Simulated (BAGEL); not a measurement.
# GaHCl (SMILES [Cl][GaH]) at UHF/cc-pVTZ (density fitting with qzvpp-jkfit)

What is the vertical doublet–quartet gap of GaHCl at UHF/cc-pVTZ (density fitting with qzvpp-jkfit)? 

The calculation is run with BAGEL 1.2.2.

4 further runs of the same task are left out: 2 that didn't finish, 2 set aside as unsound or not needed.

## Step 1: The structure to begin with

GaHCl: 3 atoms, total charge 0, spin state doublet. As SMILES, `[Cl][GaH]`. The coordinates come from a PBE0-D4/def2-TZVP relaxation.

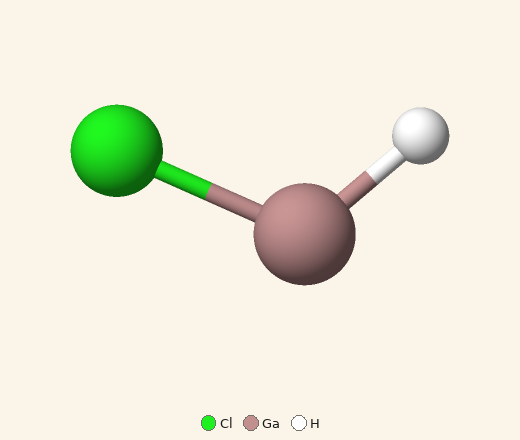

Viewed from a chosen angle; chlorine green, gallium pink, hydrogen white.

## Step 2: The energy at UHF/cc-pVTZ (density fitting with qzvpp-jkfit)

input.json

```json
{ "bagel" : [

{
  "title" : "molecule",
  "basis" : "cc-pvtz.json",
  "df_basis" : "qzvpp-jkfit",
  "angstrom" : true,
  "geometry" : [
    { "atom" : "Cl", "xyz" : [       1.530700,      -0.191300,       0.805700 ] },
    { "atom" : "Ga", "xyz" : [      -0.331100,      -0.583500,      -0.232800 ] },
    { "atom" : "H", "xyz" : [      -1.210500,       0.710000,      -0.586300 ] }
  ]
},

{
  "title" : "uhf",
  "nopen" : 1
},

{
  "title" : "print",
  "file" : "orbitals.molden",
  "orbitals" : true
}

]}
```

The basis set cc-pVTZ is read from a file made from the Basis Set Exchange's data (not shown).

Launch:

```sh
$ BAGEL_NUM_THREADS=1 BAGEL input.json > input.out
```

Output:

```text
* using 1 threads per process

  ===============================================================
  ===============================================================

  *** Geometry ***

  { "atom" : "Cl", "xyz" : [      2.892604,     -0.361505,      1.522552 ] },
  { "atom" : "Ga", "xyz" : [     -0.625688,     -1.102655,     -0.439928 ] },
  { "atom" : "H", "xyz" : [     -2.287513,      1.341706,     -1.107946 ] },

  Number of auxiliary basis functions:      412

  Since a DF basis is specified, we compute 2- and 3-index integrals:
    o Being stored without compression. Storage requirement is 0.027 GB

  Number of basis functions:       91
  Number of electrons      :       49

    * METHOD: MOLECULE                             0.22

  *** Open-shell HF ***

  === Nuclear Repulsion ===
   141.6931163696

      * DIIS with orbital gradients will be used.

  === UHF iteration (cc-pvtz.json) ===
      0      -2383.35845784          0.01539187           0.12
      1      -2383.40507505          0.00684049           0.12
      2      -2383.41401108          0.00300399           0.12
      3      -2383.41589770          0.00103672           0.12
      4      -2383.41658744          0.00033280           0.12
      5      -2383.41665100          0.00014919           0.12
      6      -2383.41668312          0.00005005           0.12
      7      -2383.41669035          0.00002742           0.12
      8      -2383.41669354          0.00001012           0.11
      9      -2383.41669380          0.00000324           0.11
     10      -2383.41669382          0.00000139           0.12
     11      -2383.41669383          0.00000060           0.12
     12      -2383.41669383          0.00000034           0.12
     13      -2383.41669383          0.00000016           0.12
     14      -2383.41669383          0.00000010           0.12
     15      -2383.41669383          0.00000007           0.12
     16      -2383.41669383          0.00000003           0.11
     17      -2383.41669383          0.00000001           0.12
     18      -2383.41669383          0.00000001           0.11
    * SCF iteration converged.

    * S^2 (UHF) is 0.7612

    * Permanent dipole moment:
           (    0.723477,     0.280207,     0.415393) a.u.

    * METHOD: UHF                                  2.45

    * METHOD: PRINT                                0.02

  ===============================================================
```

It took 2.8 s on 1 thread of Arm Neoverse V1, shared host; peak memory 0.11 GiB.

## Step 3: The quartet at the same level

input.json

```json
{ "bagel": [

{
  "title": "molecule",
  "basis": "cc-pvtz.json",
  "df_basis": "qzvpp-jkfit",
  "angstrom": "true",
  "geometry": [
    { "atom": "Cl", "xyz": [    1.530700,   -0.191300,    0.805700 ] },
    { "atom": "Ga", "xyz": [   -0.331100,   -0.583500,   -0.232800 ] },
    { "atom": "H", "xyz": [   -1.210500,    0.710000,   -0.586300 ] }
  ]
},
{ "title": "uhf", "nopen": 3 },
{ "title": "print", "file": "orbitals.molden", "orbitals": "true" }

]}
```

The basis set cc-pVTZ is read from a file made from the Basis Set Exchange's data (not shown).

Launch:

```sh
$ BAGEL_NUM_THREADS=1 BAGEL input.json > input.out
```

Output:

```text
* using 1 threads per process

  ===============================================================
  ===============================================================

  *** Geometry ***

  { "atom" : "Cl", "xyz" : [      2.892604,     -0.361505,      1.522552 ] },
  { "atom" : "Ga", "xyz" : [     -0.625688,     -1.102655,     -0.439928 ] },
  { "atom" : "H", "xyz" : [     -2.287513,      1.341706,     -1.107946 ] },

  Number of auxiliary basis functions:      412

  Since a DF basis is specified, we compute 2- and 3-index integrals:
    o Being stored without compression. Storage requirement is 0.027 GB

  Number of basis functions:       91
  Number of electrons      :       49

    * METHOD: MOLECULE                             0.21

  *** Open-shell HF ***

  === Nuclear Repulsion ===
   141.6931163696

      * DIIS with orbital gradients will be used.

  === UHF iteration (cc-pvtz.json) ===
      0      -2383.18032548          0.00864491           0.12
      1      -2383.21648458          0.00374646           0.12
      2      -2383.22420695          0.00209201           0.12
      3      -2383.22645760          0.00144394           0.12
      4      -2383.22858835          0.00115275           0.12
      5      -2383.23013891          0.00097284           0.12
      6      -2383.23188364          0.00072967           0.13
      7      -2383.23301047          0.00048127           0.12
      8      -2383.23355112          0.00028593           0.12
      9      -2383.23369154          0.00014931           0.12
     10      -2383.23371218          0.00008416           0.12
     11      -2383.23372197          0.00002833           0.12
     12      -2383.23372261          0.00000855           0.12
     13      -2383.23372272          0.00000397           0.12
     14      -2383.23372274          0.00000236           0.12
     15      -2383.23372275          0.00000093           0.12
     16      -2383.23372275          0.00000043           0.12
     17      -2383.23372275          0.00000017           0.12
     18      -2383.23372275          0.00000006           0.12
     19      -2383.23372275          0.00000003           0.12
     20      -2383.23372275          0.00000001           0.11
     21      -2383.23372275          0.00000001           0.12
    * SCF iteration converged.

    * S^2 (UHF) is 3.7616

    * Permanent dipole moment:
           (    0.889219,    -0.467243,     0.435348) a.u.

    * METHOD: UHF                                  2.86

    * METHOD: PRINT                                0.02

  ===============================================================
```

Wall time 3.3 s (1 thread of Arm Neoverse V1, shared host); peak memory 0.11 GiB.

## Step 4: What came out

At UHF/cc-pVTZ (density fitting with qzvpp-jkfit):

| quantity | value |
| --- | --- |
| doublet: total energy | -2383.41669 Eh |
| doublet: dipole moment | 2.24 D |
| doublet: ⟨S²⟩ | 0.761 |
| quartet: total energy | -2383.23372 Eh |
| quartet: dipole moment | 2.78 D |
| quartet: ⟨S²⟩ | 3.762 |
| vertical energy of the quartet above the doublet | 4.979 eV |

What this shows: At this shape the quartet lies 4.98 eV (115 kcal/mol) above the doublet.
